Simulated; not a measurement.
CH$_{6}$FGeNSi

Input file:

```
crystal:
  periodic: [false, false, false]
  atoms:
    - {symbol: N, position_ang: [0.618172, 1.794712, 0.655327]}
    - {symbol: Si, position_ang: [0.719621, 0.129117, 0.374877]}
    - {symbol: F, position_ang: [1.993590, -0.583325, 1.031130]}
    - {symbol: C, position_ang: [-0.844756, -0.827186, 0.491053]}
    - {symbol: Ge, position_ang: [-0.231965, -0.798468, -1.476535]}
    - {symbol: H, position_ang: [0.252600, 2.156540, 1.521948]}
    - {symbol: H, position_ang: [1.234394, 2.447714, 0.200962]}
    - {symbol: H, position_ang: [-0.812629, -1.826547, 0.920173]}
    - {symbol: H, position_ang: [-1.781537, -0.318709, 0.705242]}
    - {symbol: H, position_ang: [-1.176742, -0.030059, -2.405198]}
    - {symbol: H, position_ang: [0.094553, -2.200792, -1.998178]}
basis:
  gaussian: {orbitals: def2-TZVPP}
hamiltonian: {xc: pbe0, dispersion: d4}
output: {orbitals: {seedname: orbitals}}
```

Run with:

```sh
dft run in.yaml --threads 4 --pin off --events-out ev --progress --plain --max-ram 10444MiB
```

Geometry: PBE0-D4/def2-TZVP.

Level of theory: RKS PBE0-D4/def2-TZVPP.

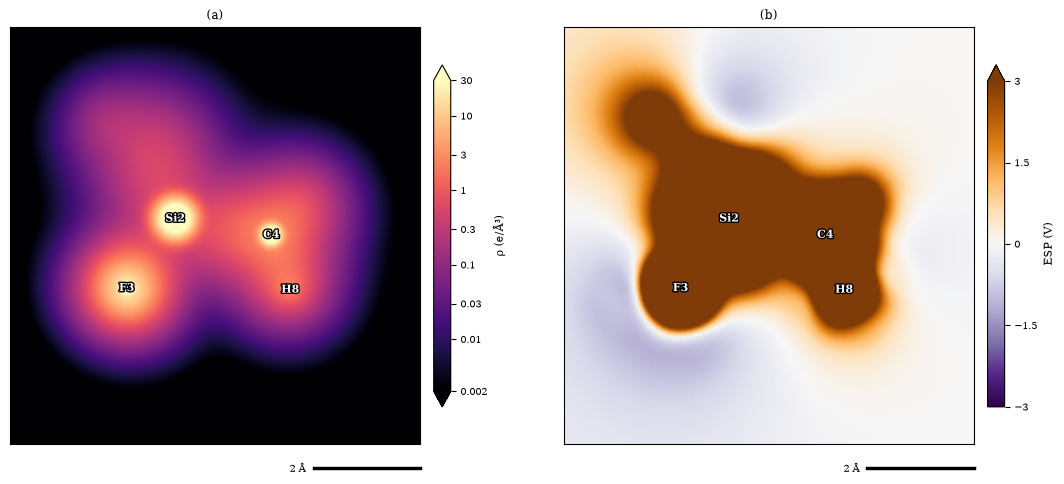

Figure 1. (a) total electron density; (b) molecular electrostatic potential on the plane of atoms Si2, C4 and H8.

**Read the bonding off the picture.**

- The section cuts through Si, F, C and H sites.
- Si–F (1.60 Å): ρ is about 1.2 e/Å³ halfway.
- C–Si (1.84 Å): the density is about 1 e/Å³ at the midpoint.
- C–H (1.09 Å): ρ at the midpoint is about 2 e/Å³.
- In this plane, outside the dense part of the molecule, the potential is most negative (−1.1 V) near F3.

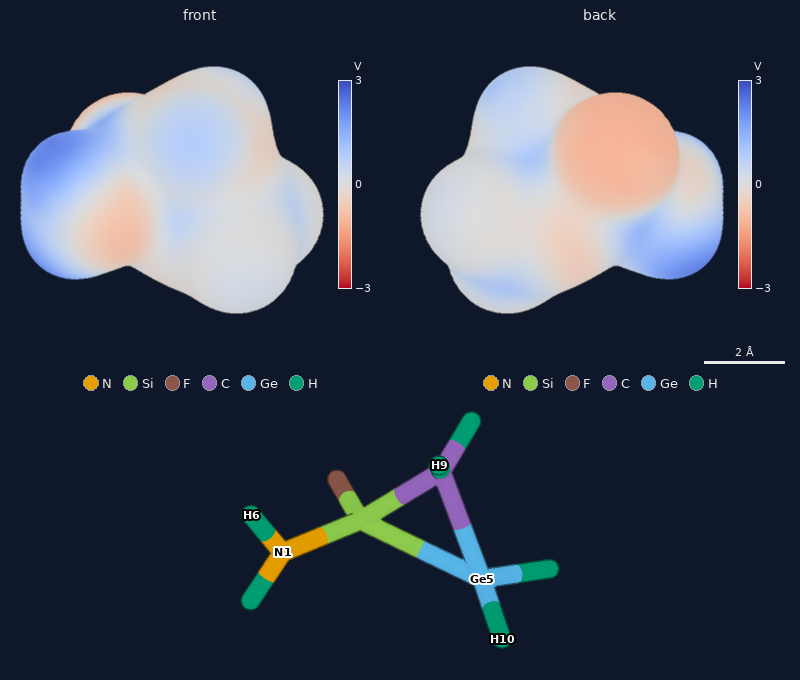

Figure 2. The electrostatic potential painted on the density surface at 0.002 e/bohr³, seen from the front and from behind; the colour scale runs from red (negative) to blue (positive). The bare structure is drawn below in the same view.

**Describe the electrostatic potential map.**

The most negative region (about −1.0 V) lies over F3, the most positive (about +2.1 V) over H6 and H7.

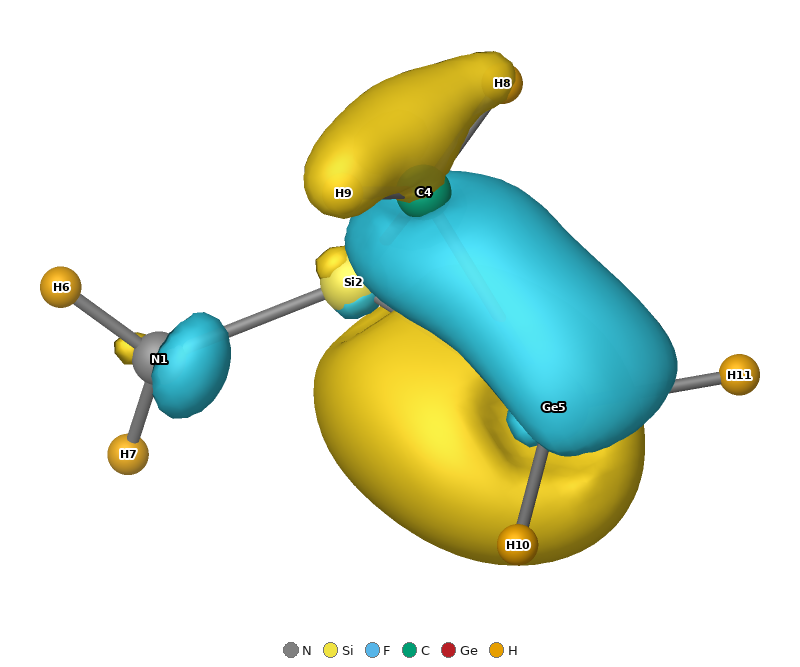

Figure 3. The HOMO at ±0.15 Å⁻³ᐟ² (yellow and cyan are the two phases), seen at a tilt.

**Where does this orbital lie, and at what energy?**

Its weight (Hirshfeld) is mainly on Ge5 (about 40 %), Si2 (about 25 %) and C4 (about 15 %). Its energy is −6.57 eV.

The PBE0-D4/def2-TZVPP single point behind this (11 atoms in its input) took 4.6 s (wall time) on 4 threads of Arm Neoverse V1. The host was shared, and the program was a development build.
